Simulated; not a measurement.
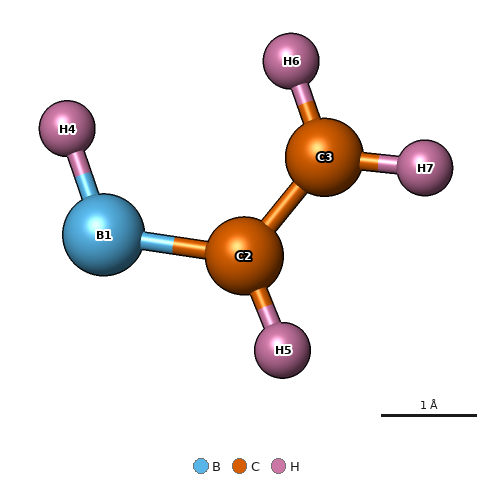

Fig. 1: The structure as given in the input (ball-and-stick view, seen at a tilt; atoms are numbered from 1 in the order of the input). Bond lengths as drawn: B–C 1.53 Å, B–H 1.20 Å, C–C 1.34 Å and C–H 1.09 Å.

**Geometry relaxation, with input and output: C₂H₄B (part 1 of 2)**

C₂H₄B, multiplicity 2, computed with B3LYP/def2-SVP, UKS.

Figures and captions count atoms from 1; the log counts them from 0 in places.

What the program printed
```
The last accepted step is kept in runs//last_step.txt (removed where the run ends without a failure and the disk answers)
Functional definition: B3LYP
  name "B3LYP"
  parameter a0 = 0.2
  parameter ax = 0.72
  parameter ac = 0.81
  exchange = (1 - a0 - ax)*slater_x + ax*b88_x + a0*exact_x
  correlation = (1 - ac)*vwn_rpa_c + ac*lyp_c
716 factors; integrals over basis functions are off by at most 2.7e-4 eV
mean field evaluation 1: about -2799.4909 eV, gradient 4.0e1 eV
mean field evaluation 2: about -2739.0957 eV, gradient 9.7e1 eV
mean field evaluation 4: about -2807.6165 eV, gradient 1.9e1 eV
mean field evaluation 8: about -2810.2408 eV, gradient 4.2e-1 eV
mean field evaluation 16: about -2810.2673 eV, gradient 5.4e-4 eV
mean field -2810.26732922 eV, -103.2754194813 hartree, gradient 9.5e-6 eV, S^2 0.751688; 2 other end points of the search recorded, 0 dependent functions left out
the calculation of the forces begins
reference -2810.26753547 eV, -103.2754270607 hartree; 11, 10 occupied and 51, 52 virtual orbitals, 716 factors
relax step   1: F+E_penalty+E_count = -2810.26732922 eV  Δ(F+E_penalty+E_count) = +0.000e0 eV  max|allowed force component| = 7.539e-1 eV/Å  Δτ_max = 0.0000 Å  (62 SCF iters, accepted)
these checks for a lower state are left out or cut short: starts, cluster_reference, orbital_swaps, neighbouring_geometries, increment
716 factors; integrals over basis functions are off by at most 2.9e-4 eV
mean field evaluation 32: about -2810.3051 eV, gradient 2.5e-4 eV
mean field -2810.30507019 eV, -103.2768064362 hartree, gradient 1.3e-5 eV, S^2 0.751713; 0 other end points of the search recorded, 0 dependent functions left out
[... from here on the field's lines of each further geometry are left out, up to the last ...]
relax step   2: F+E_penalty+E_count = -2810.30507019 eV  Δ(F+E_penalty+E_count) = -3.774e-2 eV  max|allowed force component| = 1.315e-1 eV/Å  Δτ_max = 0.0973 Å  (34 SCF iters, accepted)
relax step   3: F+E_penalty+E_count = -2810.30761419 eV  Δ(F+E_penalty+E_count) = -2.544e-3 eV  max|allowed force component| = 5.128e-2 eV/Å  Δτ_max = 0.0287 Å  (31 SCF iters, accepted)
relax step   4: F+E_penalty+E_count = -2810.30809368 eV  Δ(F+E_penalty+E_count) = -4.795e-4 eV  max|allowed force component| = 3.054e-2 eV/Å  Δτ_max = 0.0163 Å  (31 SCF iters, accepted)
relax step   5: F+E_penalty+E_count = -2810.30811298 eV  Δ(F+E_penalty+E_count) = -1.930e-5 eV  max|allowed force component| = 2.877e-2 eV/Å  Δτ_max = 0.0027 Å  (29 SCF iters, accepted)
relax step   6: F+E_penalty+E_count = -2810.30782760 eV  Δ(F+E_penalty+E_count) = +2.854e-4 eV  max|allowed force component| = 6.755e-2 eV/Å  Δτ_max = 0.0097 Å  (32 SCF iters, rejected (line search))
relax step   7: F+E_penalty+E_count = -2810.30825349 eV  Δ(F+E_penalty+E_count) = -1.405e-4 eV  max|allowed force component| = 8.781e-3 eV/Å  Δτ_max = 0.0049 Å  (30 SCF iters, accepted)
relax step   8: F+E_penalty+E_count = -2810.30899352 eV  Δ(F+E_penalty+E_count) = -7.400e-4 eV  max|allowed force component| = 2.477e-1 eV/Å  Δτ_max = 0.0540 Å  (36 SCF iters, accepted)
relax step   9: F+E_penalty+E_count = -2810.30994378 eV  Δ(F+E_penalty+E_count) = -9.503e-4 eV  max|allowed force component| = 1.814e-1 eV/Å  Δτ_max = 0.0050 Å  (32 SCF iters, accepted)
relax step  10: F+E_penalty+E_count = -2810.32051669 eV  Δ(F+E_penalty+E_count) = -1.057e-2 eV  max|allowed force component| = 4.982e-1 eV/Å  Δτ_max = 0.1245 Å  (40 SCF iters, accepted)
relax step  11: F+E_penalty+E_count = -2810.32721970 eV  Δ(F+E_penalty+E_count) = -6.703e-3 eV  max|allowed force component| = 2.276e-1 eV/Å  Δτ_max = 0.0249 Å  (37 SCF iters, accepted)
relax step  12: F+E_penalty+E_count = -2810.31665389 eV  Δ(F+E_penalty+E_count) = +1.057e-2 eV  max|allowed force component| = 6.616e-1 eV/Å  Δτ_max = 0.1461 Å  (39 SCF iters, rejected (line search))
relax step  13: F+E_penalty+E_count = -2810.33861148 eV  Δ(F+E_penalty+E_count) = -1.139e-2 eV  max|allowed force component| = 1.370e-1 eV/Å  Δτ_max = 0.0645 Å  (36 SCF iters, accepted)
relax step  14: F+E_penalty+E_count = -2810.33670376 eV  Δ(F+E_penalty+E_count) = +1.908e-3 eV  max|allowed force component| = 3.100e-1 eV/Å  Δτ_max = 0.0981 Å  (34 SCF iters, rejected (line search))
relax step  15: F+E_penalty+E_count = -2810.34443091 eV  Δ(F+E_penalty+E_count) = -5.819e-3 eV  max|allowed force component| = 1.112e-1 eV/Å  Δτ_max = 0.0490 Å  (36 SCF iters, accepted)
relax step  16: F+E_penalty+E_count = -2810.34807795 eV  Δ(F+E_penalty+E_count) = -3.647e-3 eV  max|allowed force component| = 7.200e-2 eV/Å  Δτ_max = 0.0489 Å  (35 SCF iters, accepted)
relax step  17: F+E_penalty+E_count = -2810.34966863 eV  Δ(F+E_penalty+E_count) = -1.591e-3 eV  max|allowed force component| = 2.195e-1 eV/Å  Δτ_max = 0.0536 Å  (37 SCF iters, accepted)
relax step  18: F+E_penalty+E_count = -2810.35405737 eV  Δ(F+E_penalty+E_count) = -4.389e-3 eV  max|allowed force component| = 1.350e-1 eV/Å  Δτ_max = 0.0719 Å  (37 SCF iters, accepted)
relax step  19: F+E_penalty+E_count = -2810.34954608 eV  Δ(F+E_penalty+E_count) = +4.511e-3 eV  max|allowed force component| = 8.602e-1 eV/Å  Δτ_max = 0.1656 Å  (36 SCF iters, rejected (line search))
relax step  20: F+E_penalty+E_count = -2810.36021543 eV  Δ(F+E_penalty+E_count) = -6.158e-3 eV  max|allowed force component| = 8.350e-2 eV/Å  Δτ_max = 0.0794 Å  (37 SCF iters, accepted)
relax step  21: F+E_penalty+E_count = -2810.36723376 eV  Δ(F+E_penalty+E_count) = -7.018e-3 eV  max|allowed force component| = 1.538e-1 eV/Å  Δτ_max = 0.0823 Å  (36 SCF iters, accepted)
relax step  22: F+E_penalty+E_count = -2810.37714596 eV  Δ(F+E_penalty+E_count) = -9.912e-3 eV  max|allowed force component| = 4.361e-1 eV/Å  Δτ_max = 0.1235 Å  (35 SCF iters, accepted)
relax step  23: F+E_penalty+E_count = -2810.37196080 eV  Δ(F+E_penalty+E_count) = +5.185e-3 eV  max|allowed force component| = 9.593e-1 eV/Å  Δτ_max = 0.1675 Å  (38 SCF iters, rejected (line search))
relax step  24: F+E_penalty+E_count = -2810.39163009 eV  Δ(F+E_penalty+E_count) = -1.448e-2 eV  max|allowed force component| = 3.385e-1 eV/Å  Δτ_max = 0.0838 Å  (36 SCF iters, accepted)
relax step  25: F+E_penalty+E_count = -2810.40566215 eV  Δ(F+E_penalty+E_count) = -1.403e-2 eV  max|allowed force component| = 2.374e-1 eV/Å  Δτ_max = 0.0926 Å  (36 SCF iters, accepted)
relax step  26: F+E_penalty+E_count = -2810.40841262 eV  Δ(F+E_penalty+E_count) = -2.750e-3 eV  max|allowed force component| = 1.860e-1 eV/Å  Δτ_max = 0.1424 Å  (37 SCF iters, accepted)
relax step  27: F+E_penalty+E_count = -2810.41451831 eV  Δ(F+E_penalty+E_count) = -6.106e-3 eV  max|allowed force component| = 1.076e-1 eV/Å  Δτ_max = 0.0387 Å  (36 SCF iters, accepted)
relax step  28: F+E_penalty+E_count = -2810.41542840 eV  Δ(F+E_penalty+E_count) = -9.101e-4 eV  max|allowed force component| = 5.303e-2 eV/Å  Δτ_max = 0.0111 Å  (32 SCF iters, accepted)
relax step  29: F+E_penalty+E_count = -2810.41615527 eV  Δ(F+E_penalty+E_count) = -7.269e-4 eV  max|allowed force component| = 6.843e-2 eV/Å  Δτ_max = 0.0266 Å  (37 SCF iters, accepted)
relax step  30: F+E_penalty+E_count = -2810.41689661 eV  Δ(F+E_penalty+E_count) = -7.413e-4 eV  max|allowed force component| = 7.386e-2 eV/Å  Δτ_max = 0.0093 Å  (31 SCF iters, accepted)
relax step  31: F+E_penalty+E_count = -2810.41772155 eV  Δ(F+E_penalty+E_count) = -8.249e-4 eV  max|allowed force component| = 6.249e-2 eV/Å  Δτ_max = 0.0241 Å  (36 SCF iters, accepted)
relax step  32: F+E_penalty+E_count = -2810.41841827 eV  Δ(F+E_penalty+E_count) = -6.967e-4 eV  max|allowed force component| = 4.412e-2 eV/Å  Δτ_max = 0.0304 Å  (36 SCF iters, accepted)
relax step  33: F+E_penalty+E_count = -2810.34376212 eV  Δ(F+E_penalty+E_count) = +7.466e-2 eV  max|allowed force component| = 1.190e0 eV/Å  Δτ_max = 0.0879 Å  (36 SCF iters, rejected (line search))
relax step  34: F+E_penalty+E_count = -2810.41908849 eV  Δ(F+E_penalty+E_count) = -6.702e-4 eV  max|allowed force component| = 8.146e-2 eV/Å  Δτ_max = 0.0439 Å  (37 SCF iters, accepted)
relax step  35: F+E_penalty+E_count = -2810.40965416 eV  Δ(F+E_penalty+E_count) = +9.434e-3 eV  max|allowed force component| = 5.217e-1 eV/Å  Δτ_max = 0.0994 Å  (36 SCF iters, rejected (line search))
relax step  36: F+E_penalty+E_count = -2810.41889266 eV  Δ(F+E_penalty+E_count) = +1.958e-4 eV  max|allowed force component| = 1.346e-1 eV/Å  Δτ_max = 0.0497 Å  (37 SCF iters, rejected (line search))
relax step  37: F+E_penalty+E_count = -2810.41984703 eV  Δ(F+E_penalty+E_count) = -7.585e-4 eV  max|allowed force component| = 2.826e-2 eV/Å  Δτ_max = 0.0237 Å  (38 SCF iters, accepted)
relax step  38: F+E_penalty+E_count = -2810.41999747 eV  Δ(F+E_penalty+E_count) = -1.504e-4 eV  max|allowed force component| = 8.428e-2 eV/Å  Δτ_max = 0.0500 Å  (35 SCF iters, accepted)
relax step  39: F+E_penalty+E_count = -2810.42024809 eV  Δ(F+E_penalty+E_count) = -2.506e-4 eV  max|allowed force component| = 2.832e-2 eV/Å  Δτ_max = 0.0236 Å  (34 SCF iters, accepted)
relax step  40: F+E_penalty+E_count = -2810.42032486 eV  Δ(F+E_penalty+E_count) = -7.677e-5 eV  max|allowed force component| = 1.226e-2 eV/Å  Δτ_max = 0.0129 Å  (31 SCF iters, accepted)
the calculation of the forces begins
reference -2810.42055440 eV, -103.2810504026 hartree; 11, 10 occupied and 51, 52 virtual orbitals, 716 factors
relax step  41: F+E_penalty+E_count = -2810.42034770 eV  Δ(F+E_penalty+E_count) = -2.284e-5 eV  max|allowed force component| = 4.981e-3 eV/Å  Δτ_max = 0.0028 Å  (30 SCF iters, accepted)
716 factors; integrals over basis functions are off by at most 2.7e-4 eV
mean field evaluation 320: about -2810.4203 eV, gradient 2.2e-4 eV
```

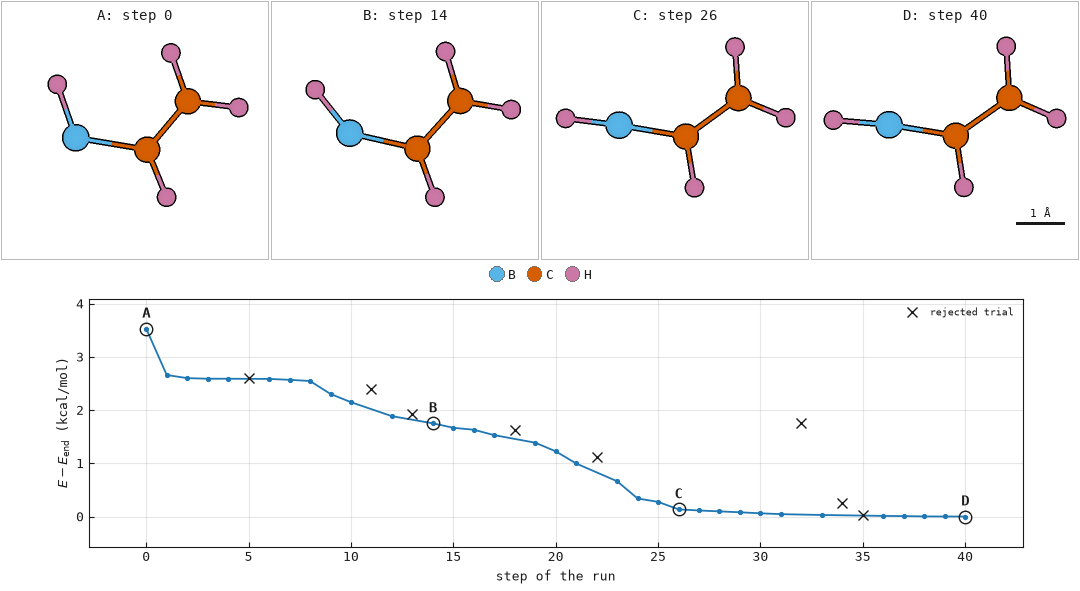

Fig. 2: Frames of the relaxation (ball-and-stick view, seen at a tilt) above the curves, on which the letters mark them (the first geometry is step 0 here and step 1 in the log).

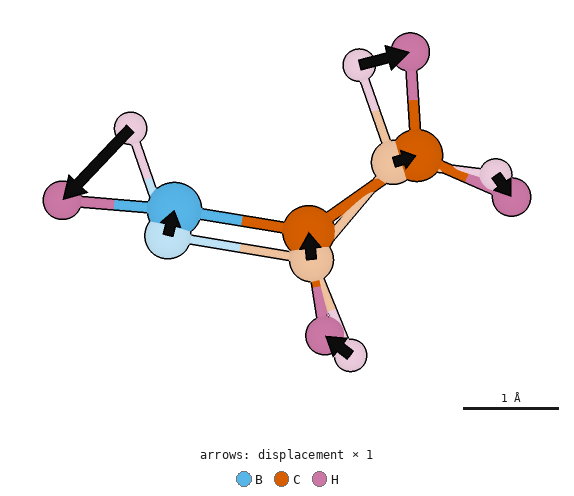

Fig. 3: Start (faint) and end (solid) with the displacements as black arrows, at true length (ball-and-stick view, seen at a tilt). The two geometries are laid on each other by the best rigid fit. The energy falls by 3.53 kcal/mol in 40 geometry steps. The largest force component goes from 0.75 to 0.005 eV/Å. The line search rejected the trial steps at points 5, 11, 13, 18, 22, 32, 34, 35 (counted from 0) and went back. H4 moves most after the best rigid fit: 1.04 Å. Largest moves by element: H 1.04 Å, C 0.30 Å, B 0.28 Å. Distances before and after: B1–C2 1.534 → 1.434 Å, C2–C3 1.339 → 1.391 Å, C2–H5 1.089 → 1.109 Å, B1–H4 1.199 → 1.184 Å. Among the angles that change: C2–B1–H4 118.7° → 175.5°, B1–C2–C3 120.5° → 135.4°, B1–C2–H5 121.7° → 108.3°. (Atoms are counted from 1 in the order of the input.)

```
mean field -2810.42034770 eV, -103.2810428067 hartree, gradient 2.0e-5 eV, S^2 0.774134; 3 other end points of the search recorded, 0 dependent functions left out
the calculation of the forces begins
reference -2810.42055440 eV, -103.2810504026 hartree; 11, 10 occupied and 51, 52 virtual orbitals, 716 factors
Total energy: -2810.42055440 eV, -103.2810504026 hartree
Atom 0 at    -0.660000     0.598809    -0.787717 Å, force     0.000843    -0.001187     0.000836 eV/Å
Atom 1 at     0.220000     0.041282     0.197611 Å, force    -0.000327    -0.003933    -0.001524 eV/Å
Atom 2 at     0.549121    -1.242346     0.619171 Å, force    -0.001725     0.004981    -0.001562 eV/Å
Atom 3 at    -1.358719     1.143928    -1.573216 Å, force     0.000823    -0.000029     0.000789 eV/Å
Atom 4 at     0.734986     0.875473     0.716250 Å, force    -0.000270     0.000826     0.000967 eV/Å
Atom 5 at     0.094345    -2.127171     0.167651 Å, force    -0.001023    -0.000589    -0.000344 eV/Å
Atom 6 at     1.275166    -1.405375     1.417949 Å, force     0.001680    -0.000069     0.000837 eV/Å
Dipole moment:    -0.048435     0.122406    -0.058444 e Å
```

Trajectory as extended XYZ (Å, eV, eV/Å), 41 frames, from step=1 to step=41
```
7
Properties=species:S:1:pos:R:3:forces:R:3 step=1 energy=-2810.26733
B    -0.6192    0.8763   -0.6939    0.1480  -0.3617   0.1553
C     0.3220    0.2735    0.3575   -0.0620   0.7539  -0.0425
C     0.4595   -1.0543    0.4655   -0.0404  -0.2772  -0.0569
H    -1.2264    0.1359   -1.4148   -0.3084   0.1084  -0.3479
H     0.8974    0.8995    1.0373    0.1971   0.1768   0.2314
H    -0.0927   -1.7225   -0.1894   -0.1540  -0.2502  -0.1848
H     1.1143   -1.5238    1.1955    0.2197  -0.1499   0.2455
7
Properties=species:S:1:pos:R:3:forces:R:3 step=2 energy=-2810.30507
B    -0.6210    0.8511   -0.6969    0.0188  -0.1228   0.0173
C     0.3283    0.2720    0.3647   -0.1053   0.1315  -0.1165
C     0.4710   -1.0639    0.4781   -0.0122  -0.0623  -0.0143
H    -1.2794    0.1928   -1.4732    0.0326   0.1047   0.0410
H     0.9053    0.9069    1.0466    0.0224   0.0561   0.0279
H    -0.0811   -1.7439   -0.1770   -0.0232  -0.0658  -0.0295
H     1.1319   -1.5306    1.2155    0.0668  -0.0415   0.0741
7
Properties=species:S:1:pos:R:3:forces:R:3 step=3 energy=-2810.30761
B    -0.6214    0.8491   -0.6974    0.0079  -0.0317   0.0081
C     0.3260    0.2681    0.3617   -0.0467  -0.0337  -0.0513
C     0.4738   -1.0699    0.4817    0.0094   0.0191   0.0035
H    -1.2894    0.2177   -1.4837    0.0254   0.0398   0.0303
H     0.9015    0.9090    1.0422   -0.0011   0.0073  -0.0017
H    -0.0747   -1.7590   -0.1704    0.0049  -0.0063   0.0078
H     1.1392   -1.5305    1.2235    0.0001   0.0055   0.0033
7
Properties=species:S:1:pos:R:3:forces:R:3 step=4 energy=-2810.30809
B    -0.6218    0.8495   -0.6969   -0.0012   0.0106   0.0024
C     0.3235    0.2639    0.3588    0.0023  -0.0305  -0.0162
C     0.4771   -1.0731    0.4819   -0.0160   0.0089   0.0263
H    -1.2936    0.2328   -1.4881    0.0043   0.0017   0.0034
H     0.8981    0.9074    1.0383   -0.0025  -0.0034  -0.0018
H    -0.0704   -1.7681   -0.1648    0.0125   0.0037   0.0001
H     1.1420   -1.5277    1.2285    0.0005   0.0090  -0.0142
7
Properties=species:S:1:pos:R:3:forces:R:3 step=5 energy=-2810.30811
B    -0.6239    0.8496   -0.6953   -0.0014   0.0082   0.0070
C     0.3235    0.2637    0.3584    0.0073  -0.0288  -0.0192
C     0.4773   -1.0733    0.4820   -0.0196   0.0120   0.0255
H    -1.2924    0.2337   -1.4898    0.0045   0.0013   0.0027
H     0.8987    0.9069    1.0376   -0.0042  -0.0023  -0.0022
H    -0.0705   -1.7687   -0.1641    0.0123   0.0024  -0.0019
H     1.1421   -1.5273    1.2288    0.0011   0.0072  -0.0120
7
Properties=species:S:1:pos:R:3:forces:R:3 step=6 energy=-2810.30783 accepted=F
B    -0.6242    0.8506   -0.6949   -0.0056   0.0216  -0.0011
C     0.3230    0.2608    0.3554   -0.0058  -0.0091   0.0370
C     0.4726   -1.0755    0.4880    0.0675  -0.0005  -0.0577
H    -1.2948    0.2428   -1.4921   -0.0078  -0.0159  -0.0127
H     0.8973    0.9053    1.0343    0.0023  -0.0048  -0.0023
H    -0.0646   -1.7745   -0.1632   -0.0205   0.0048   0.0221
H     1.1455   -1.5250    1.2302   -0.0301   0.0037   0.0147
7
Properties=species:S:1:pos:R:3:forces:R:3 step=7 energy=-2810.30825
B    -0.6275    0.8504   -0.6921   -0.0075   0.0013   0.0088
C     0.3244    0.2625    0.3562    0.0068  -0.0055  -0.0072
C     0.4768   -1.0740    0.4830   -0.0050   0.0029   0.0059
H    -1.2913    0.2368   -1.4920    0.0042   0.0005  -0.0030
H     0.8992    0.9059    1.0356    0.0003  -0.0010  -0.0028
H    -0.0685   -1.7708   -0.1634    0.0036  -0.0001  -0.0012
H     1.1419   -1.5261    1.2304   -0.0023   0.0019  -0.0006
7
Properties=species:S:1:pos:R:3:forces:R:3 step=8 energy=-2810.30899
B    -0.6679    0.8562   -0.6567   -0.0205  -0.1999   0.0221
C     0.3347    0.2530    0.3357   -0.0364   0.2477   0.0477
C     0.4738   -1.0799    0.4901    0.0837  -0.0737  -0.1485
H    -1.2760    0.2618   -1.5164    0.0273   0.0663  -0.0020
H     0.9071    0.8974    1.0162    0.0332   0.0099  -0.0067
H    -0.0532   -1.7881   -0.1577   -0.0618  -0.0169   0.0119
H     1.1364   -1.5158    1.2465   -0.0254  -0.0334   0.0756
7
Properties=species:S:1:pos:R:3:forces:R:3 step=9 energy=-2810.30994
B    -0.6651    0.8537   -0.6590   -0.0312  -0.1574   0.0228
C     0.3340    0.2550    0.3390   -0.0222   0.1814   0.0263
C     0.4749   -1.0789    0.4886    0.0649  -0.0494  -0.1143
H    -1.2763    0.2581   -1.5157    0.0329   0.0555   0.0037
H     0.9073    0.8996    1.0188    0.0257   0.0057  -0.0092
H    -0.0570   -1.7849   -0.1581   -0.0434  -0.0098   0.0099
H     1.1371   -1.5180    1.2441   -0.0267  -0.0258   0.0608
7
Properties=species:S:1:pos:R:3:forces:R:3 step=10 energy=-2810.32052
B    -0.7491    0.8082   -0.5791    0.1335  -0.4982  -0.1569
C     0.3694    0.2654    0.3220   -0.2390   0.0885  -0.1560
C     0.4956   -1.0772    0.4744   -0.0796   0.0226   0.0898
H    -1.2444    0.2784   -1.5697    0.1707   0.2867   0.3654
H     0.9411    0.9176    0.9978   -0.0162  -0.0418  -0.0517
H    -0.0598   -1.7790   -0.1631    0.0750   0.0691   0.0398
H     1.1022   -1.5287    1.2754   -0.0445   0.0731  -0.1304
7
Properties=species:S:1:pos:R:3:forces:R:3 step=11 energy=-2810.32722
B    -0.7285    0.8088   -0.5931   -0.0849  -0.2276  -0.0757
C     0.3570    0.2630    0.3281   -0.0212  -0.0418  -0.1163
C     0.4897   -1.0780    0.4783   -0.0717   0.1567   0.0131
H    -1.2450    0.2793   -1.5576    0.1088   0.1579   0.1451
H     0.9313    0.9144    0.9977    0.0353   0.0142   0.0169
H    -0.0604   -1.7784   -0.1569   -0.0146  -0.0341  -0.0546
H     1.1110   -1.5245    1.2612    0.0483  -0.0253   0.0717
7
Properties=species:S:1:pos:R:3:forces:R:3 step=12 energy=-2810.31665 accepted=F
B    -0.8002    0.7020   -0.5238    0.6616   0.1234   0.4619
C     0.3973    0.2610    0.2791   -0.4837   0.0222   0.1180
C     0.4977   -1.0823    0.4801    0.0953   0.1759  -0.1338
H    -1.2232    0.3795   -1.5724   -0.3794  -0.1515  -0.5622
H     0.9471    0.9270    0.9501    0.0797   0.0804   0.0482
H    -0.0185   -1.7903   -0.1664   -0.1686  -0.1647  -0.0976
H     1.0547   -1.5123    1.3111    0.1951  -0.0857   0.1655
```

The run behind this (7 atoms in its input) needed 80 s on one thread of Arm Neoverse V2. Launch command: `dft run molecule.yaml --threads 1 --pin off --max-ram 3480MiB --events-out events.jsonl --progress --plain --runs-dir runs`. The host was shared with other jobs. The program was a development build.
